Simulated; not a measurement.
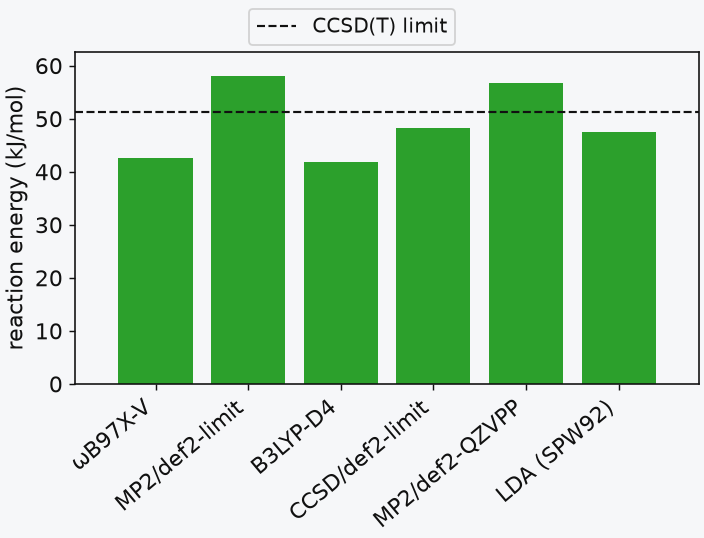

Electronic reaction energy of C₄H₉Br (CCC(C)Br) + NH₃ (N) → C₂H₇N (CCN) + C₂H₅Br (CCBr) (SMILES in brackets) at several levels (functionals in def2-TZVPP unless a basis is named), isolated molecules at PBE0-D4 triple-zeta geometries, minima by their frequencies, no zero-point or thermal terms. The line is frozen-core CCSD(T) at the basis limit (MP2 extrapolated from triple and quadruple zeta, plus CCSD(T) less MP2 in a smaller set). The distance of MP2/def2-QZVPP to the limit includes basis error.

> What range do the values span, the line included?

From 41.8 kJ/mol (B3LYP-D4) to 58.1 kJ/mol (MP2/def2-limit).

> What do zero-point energy and temperature add?

Zero-point change 4.8 kJ/mol; at 298.15 K and 1 bar the CCSD(T) limit plus thermal terms gives an enthalpy of reaction of 53.3 and a free energy of 46.9 kJ/mol (harmonic PBE0-D4 modes, ideal gas).

Caveats: no scalar relativity up to krypton; outer-core shells are correlated without core-valence functions, which makes the correlated values less sure; one conformer of each flexible molecule.
